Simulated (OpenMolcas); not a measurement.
**Cr²⁺ complex: multiconfigurational calculation**

- system: Cr²⁺ with 6 ligands (F; octahedron, 1.939 Å), embedded in LiF by model potentials and point charges, whose field is part of the energies.
- method: state-averaged SS-CASPT2, IPEA shift 0.25, imaginary shift 0.1 hartree, closed shells 3s 3p of the metal and the valence shells of the ligands correlated, active space 4 electrons in the shell 3d, basis ANO-RCC-VDZP on the metal and ANO-RCC-VDZP on the ligands, DKH2 scalar Hamiltonian, spin-orbit coupling by RASSI with atomic mean-field integrals (OpenMolcas)

### Input file
```
&GATEWAY
Basis set
Cr.ANO-RCC-VDZP.
Cr1 0.0 0.0 0.0 Angstrom
End of basis
Basis set
F.ANO-RCC-VDZP.
L1 1.939000 0.000000 0.000000 Angstrom
L2 0.000000 1.939000 0.000000 Angstrom
L3 0.000000 0.000000 1.939000 Angstrom
End of basis
Basis set
Li.EMB-AIMP.Seijo.0s.0s.ECP.LiF.
PseudoCharge
* 67 symmetry-unique lattice sites within 7.6 angstrom
End of basis
Basis set
F.EMB-AIMP.Seijo.0s.0s.ECP.LiF.
PseudoCharge
* 55 symmetry-unique lattice sites within 7.6 angstrom
End of basis
Symmetry
XYZ
AngMom=0.0 0.0 0.0
AMFI
RICD
XField
973 Angstrom 0
* Evjen-weighted lattice charges
&SEWARD
&RASSCF
FileOrb=start.orb
Symmetry=1
Spin=5
nActEl=4 0 0
Inactive=18 21
Ras2=5 0
CIRoot=5 5 1
SDav=5
CIMx=300
Iter=150 100
PrWF=0.3
OrbListing=Nothing
MaxOrb=0
LevShft=1.0
>>> COPY $Project.JobIph JOB001
&RASSCF
FileOrb=start.orb
Symmetry=1
Spin=3
nActEl=4 0 0
Inactive=18 21
Ras2=5 0
CIRoot=45 45 1
SDav=45
CIMx=300
Iter=150 100
PrWF=0.3
OrbListing=Nothing
MaxOrb=0
LevShft=1.0
>>> COPY $Project.JobIph JOB002
&RASSCF
FileOrb=start.orb
Symmetry=1
Spin=1
nActEl=4 0 0
Inactive=18 21
Ras2=5 0
CIRoot=50 50 1
SDav=50
CIMx=300
Iter=150 100
PrWF=0.3
OrbListing=Nothing
MaxOrb=0
LevShft=1.0
>>> COPY $Project.JobIph JOB003
&RASSI
NrOfJobIphs=3 5 45 50
1 2 3 4 5
1 2 3 4 5 6 7 8 9 10 11 12 13 14 15 16 17 18 19 20 21 22 23 24 25 26 27
28 29 30 31 32 33 34 35 36 37 38 39 40 41 42 43 44 45
1 2 3 4 5 6 7 8 9 10 11 12 13 14 15 16 17 18 19 20 21 22 23 24 25 26 27
28 29 30 31 32 33 34 35 36 37 38 39 40 41 42 43 44 45 46 47 48 49 50
IphNames
JOB001
JOB002
JOB003
EJob
SpinOrbit
DIPRint=1.0
SOCoupling=1000.0
Subsets=2
Property=9
'ANGMOM' 1 'ANGMOM' 2 'ANGMOM' 3 'MLTPL  1' 1 'MLTPL  1' 2 'MLTPL  1' 3
'AMFI' 1 'AMFI' 2 'AMFI' 3
SOProperty=3
'ANGMOM' 1 'ANGMOM' 2 'ANGMOM' 3
>>> COPY JOB001 $Project.JobIph
&CASPT2
Multistate=5 1 2 3 4 5
NoMult
Frozen=5 6
IPEA=0.25
Imaginary=0.1
MaxIter=60
WThr=0.0 0.3 0.05
PrWF=0.5
NoMix
>>> COPY JOB002 $Project.JobIph
&CASPT2
Multistate=45 1 2 3 4 5 6 7 8 9 10 11 12 13 14 15 16 17 18 19 20 21 22
23 24 25 26 27 28 29 30 31 32 33 34 35 36 37 38 39 40 41 42 43 44 45
NoMult
Frozen=5 6
IPEA=0.25
Imaginary=0.1
MaxIter=60
WThr=0.0 0.3 0.05
PrWF=0.5
NoMix
>>> COPY JOB003 $Project.JobIph
&CASPT2
Multistate=50 1 2 3 4 5 6 7 8 9 10 11 12 13 14 15 16 17 18 19 20 21 22
23 24 25 26 27 28 29 30 31 32 33 34 35 36 37 38 39 40 41 42 43 44 45 46
47 48 49 50
NoMult
Frozen=5 6
IPEA=0.25
Imaginary=0.1
MaxIter=60
WThr=0.0 0.3 0.05
PrWF=0.5
NoMix
```

The file start.orb holds starting orbitals from an earlier step. A driver script formed the levels outside the program, from RASSI's spin-orbit matrix and the CASPT2 energies (for multi-state variants, the effective Hamiltonian), averaged over the components of each term or state. The log and the time are those of the CASPT2 step.

Command:
```bash
OMP_NUM_THREADS=1 MOLCAS_MEM=2457 MOLCAS_PROJECT=a pymolcas a.inp > a.log  # once for each step of the input, in one work folder
```

### The program's output (extracts)
```
--- CASPT2 ---
Orbital specifications:
      -----------------------

      Symmetry species                           1   2
                                                ag  au
      Frozen orbitals                            5   6
      Inactive orbitals                         13  15
      Active orbitals                            5   0
      Secondary orbitals                        34  40
      Deleted orbitals                           0   0
      Number of basis functions                 57  61
Type of calculation                        SS-CASPT2
      Fock operator                              state-specific
      IPEA shift                                 0.25
      Real shift                                 0.00
      Imaginary shift                            0.10
      The input orbitals will be transformed to quasi-canonical
Reference energy:       -1649.8594631118
      E2 (Non-variational):      -1.5268463529
      Shift correction:          -0.0008066558
      E2 (Variational):          -1.5276530087
      Total energy:           -1651.3871161205
      Residual norm:              0.0000001129
      Reference weight:           0.75521
      Contributions to the CASPT2 correlation energy
      Active & Virtual Only:         -0.0415285072
      One Inactive Excited:          -0.1878509170
      Two Inactive Excited:          -1.2974669287
Reference energy:       -1649.8594631116
      E2 (Non-variational):      -1.5267972425
      Shift correction:          -0.0008064675
      E2 (Variational):          -1.5276037100
      Total energy:           -1651.3870668216
      Residual norm:              0.0000001139
      Reference weight:           0.75523
      Contributions to the CASPT2 correlation energy
      Active & Virtual Only:         -0.0415284486
      One Inactive Excited:          -0.1877994005
      Two Inactive Excited:          -1.2974693934
::    CASPT2 Root  1     Total energy:  -1651.38711612
::    CASPT2 Root  2     Total energy:  -1651.38706682
::    CASPT2 Root  3     Total energy:  -1651.30806660
::    CASPT2 Root  4     Total energy:  -1651.30806938
::    CASPT2 Root  5     Total energy:  -1651.30805828
--- CASPT2 ---
Orbital specifications:
      -----------------------

      Symmetry species                           1   2
                                                ag  au
      Frozen orbitals                            5   6
      Inactive orbitals                         13  15
      Active orbitals                            5   0
      Secondary orbitals                        34  40
      Deleted orbitals                           0   0
      Number of basis functions                 57  61
Type of calculation                        SS-CASPT2
      Fock operator                              state-specific
      IPEA shift                                 0.25
      Real shift                                 0.00
      Imaginary shift                            0.10
      The input orbitals will be transformed to quasi-canonical
Reference energy:       -1649.8298093465
      E2 (Non-variational):      -1.5421006146
      Shift correction:          -0.0008187467
      E2 (Variational):          -1.5429193613
      Total energy:           -1651.3727287078
      Residual norm:              0.0000001439
      Reference weight:           0.75320
      Contributions to the CASPT2 correlation energy
      Active & Virtual Only:         -0.0479761821
      One Inactive Excited:          -0.1871686432
      Two Inactive Excited:          -1.3069557893
Reference energy:       -1649.8298093464
      E2 (Non-variational):      -1.5420749677
      Shift correction:          -0.0008186937
      E2 (Variational):          -1.5428936614
      Total energy:           -1651.3727030078
      Residual norm:              0.0000001438
      Reference weight:           0.75321
      Contributions to the CASPT2 correlation energy
      Active & Virtual Only:         -0.0479666052
      One Inactive Excited:          -0.1871531708
      Two Inactive Excited:          -1.3069551916
::    CASPT2 Root  1     Total energy:  -1651.37272871
::    CASPT2 Root  2     Total energy:  -1651.37270301
::    CASPT2 Root  3     Total energy:  -1651.37270808
::    CASPT2 Root  4     Total energy:  -1651.30946948
::    CASPT2 Root  5     Total energy:  -1651.30946786
::    CASPT2 Root  6     Total energy:  -1651.31158592
::    CASPT2 Root  7     Total energy:  -1651.31197902
::    CASPT2 Root  8     Total energy:  -1651.31162998
::    CASPT2 Root  9     Total energy:  -1651.30842011
::    CASPT2 Root 10     Total energy:  -1651.30837456
::    CASPT2 Root 11     Total energy:  -1651.30838317
::    CASPT2 Root 12     Total energy:  -1651.29968723
::    CASPT2 Root 13     Total energy:  -1651.29837175
::    CASPT2 Root 14     Total energy:  -1651.28366589
::    CASPT2 Root 15     Total energy:  -1651.28384394
::    CASPT2 Root 16     Total energy:  -1651.25321452
::    CASPT2 Root 17     Total energy:  -1651.25316450
::    CASPT2 Root 18     Total energy:  -1651.25315033
::    CASPT2 Root 19     Total energy:  -1651.24178626
::    CASPT2 Root 20     Total energy:  -1651.24179066
::    CASPT2 Root 21     Total energy:  -1651.24173188
::    CASPT2 Root 22     Total energy:  -1651.22276523
::    CASPT2 Root 23     Total energy:  -1651.22276473
::    CASPT2 Root 24     Total energy:  -1651.22277138
::    CASPT2 Root 25     Total energy:  -1651.22766924
::    CASPT2 Root 26     Total energy:  -1651.22766097
::    CASPT2 Root 27     Total energy:  -1651.22769850
::    CASPT2 Root 28     Total energy:  -1651.21452777
::    CASPT2 Root 29     Total energy:  -1651.21452730
::    CASPT2 Root 30     Total energy:  -1651.20232924
--- CASPT2 ---
Orbital specifications:
      -----------------------

      Symmetry species                           1   2
                                                ag  au
      Frozen orbitals                            5   6
      Inactive orbitals                         13  15
      Active orbitals                            5   0
      Secondary orbitals                        34  40
      Deleted orbitals                           0   0
      Number of basis functions                 57  61
Type of calculation                        SS-CASPT2
      Fock operator                              state-specific
      IPEA shift                                 0.25
      Real shift                                 0.00
      Imaginary shift                            0.10
      The input orbitals will be transformed to quasi-canonical
Reference energy:       -1649.7835826444
      E2 (Non-variational):      -1.5511083381
      Shift correction:          -0.0008288983
      E2 (Variational):          -1.5519372364
      Total energy:           -1651.3355198808
      Residual norm:              0.0000001017
      Reference weight:           0.75153
      Contributions to the CASPT2 correlation energy
      Active & Virtual Only:         -0.0498764841
      One Inactive Excited:          -0.1927208168
      Two Inactive Excited:          -1.3085110372
Reference energy:       -1649.7835826442
      E2 (Non-variational):      -1.5513288887
      Shift correction:          -0.0008297183
      E2 (Variational):          -1.5521586070
      Total energy:           -1651.3357412512
      Residual norm:              0.0000001043
      Reference weight:           0.75145
      Contributions to the CASPT2 correlation energy
      Active & Virtual Only:         -0.0500027739
      One Inactive Excited:          -0.1927784145
      Two Inactive Excited:          -1.3085477004
::    CASPT2 Root  1     Total energy:  -1651.33551988
::    CASPT2 Root  2     Total energy:  -1651.33574125
::    CASPT2 Root  3     Total energy:  -1651.33574326
::    CASPT2 Root  4     Total energy:  -1651.32768604
::    CASPT2 Root  5     Total energy:  -1651.32773987
::    CASPT2 Root  6     Total energy:  -1651.30882344
::    CASPT2 Root  7     Total energy:  -1651.27363384
::    CASPT2 Root  8     Total energy:  -1651.27365052
::    CASPT2 Root  9     Total energy:  -1651.27403752
::    CASPT2 Root 10     Total energy:  -1651.27115275
::    CASPT2 Root 11     Total energy:  -1651.26769058
::    CASPT2 Root 12     Total energy:  -1651.26766947
::    CASPT2 Root 13     Total energy:  -1651.26767924
::    CASPT2 Root 14     Total energy:  -1651.25654081
::    CASPT2 Root 15     Total energy:  -1651.25607618
::    CASPT2 Root 16     Total energy:  -1651.19215599
::    CASPT2 Root 17     Total energy:  -1651.19231483
::    CASPT2 Root 18     Total energy:  -1651.19235269
::    CASPT2 Root 19     Total energy:  -1651.20288410
::    CASPT2 Root 20     Total energy:  -1651.19088249
::    CASPT2 Root 21     Total energy:  -1651.19113991
::    CASPT2 Root 22     Total energy:  -1651.20075106
::    CASPT2 Root 23     Total energy:  -1651.20070075
::    CASPT2 Root 24     Total energy:  -1651.20072402
::    CASPT2 Root 25     Total energy:  -1651.19713967
::    CASPT2 Root 26     Total energy:  -1651.19714751
::    CASPT2 Root 27     Total energy:  -1651.19710834
::    CASPT2 Root 28     Total energy:  -1651.19234571
::    CASPT2 Root 29     Total energy:  -1651.15182204
::    CASPT2 Root 30     Total energy:  -1651.15197005
```

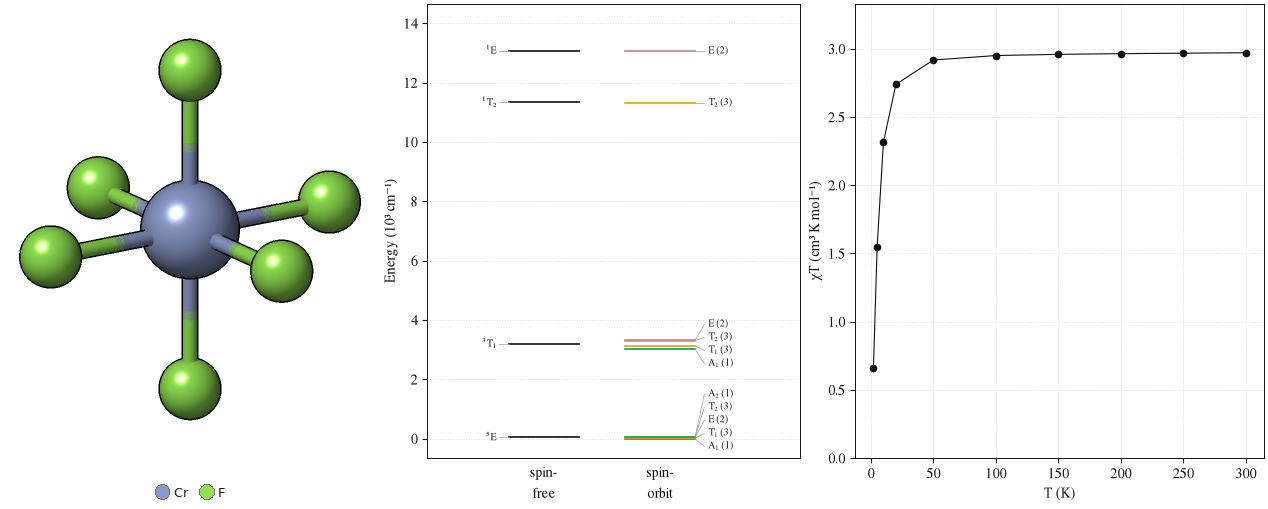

Figure 1. Cr²⁺ (3d⁴) as a dopant in LiF, a cluster with its 6 nearest F⁻ at 1.939 Å (octahedron) embedded in model potentials and point charges; the geometry was set, not optimised, and its levels and susceptibility. Labels give the representation in O, Td, D4 or D3 as the site allows (double group for half-integer spin) where it could be assigned and, in brackets, the degeneracy; spin-free states, where drawn, share the zero of the spin-orbit levels. Powder susceptibility by Van Vleck's formula. The ground level is A₁, non-degenerate, 99 % from states of spin multiplicity 5. The next level lies at 12 cm⁻¹ (T₁). The lowest spin-free state is ⁵E. χT is 0.657 cm³ K mol⁻¹ at 2 K and 2.97 at 300 K, an effective moment of 4.88 μB.

### Key numbers

```
                                 quantity                                                                 value
                                  outcome                                                             converged
      energy of the lowest spin-free term                                                   −1651.38709 hartree
    energy of the lowest spin-orbit level                                                   −1651.38731 hartree
                CASPT2 correlation energy                                                       −1.5276 hartree
largest spread among components of a term                                                            102.0 cm⁻¹
                  lowest reference weight                                                                 0.742
                                 hardware  1 thread of Arm Neoverse V1, 24 GiB of memory available, shared host
                                wall time                                                                 3 min
                              peak memory                                                              0.18 GiB
```

### Remarks

The components of ¹E, which symmetry makes degenerate, are split by 102 cm⁻¹ in CASPT2, and those of 4 more by over 50 cm⁻¹. This is an artefact; the levels of such states rest on averages and are uncertain by about as much. Caveats: orbital doublet at a regular site, Jahn-Teller distortion not allowed for; small active space favours high spin, ground spin may be wrong; the geometry is set by hand, with no relaxation.
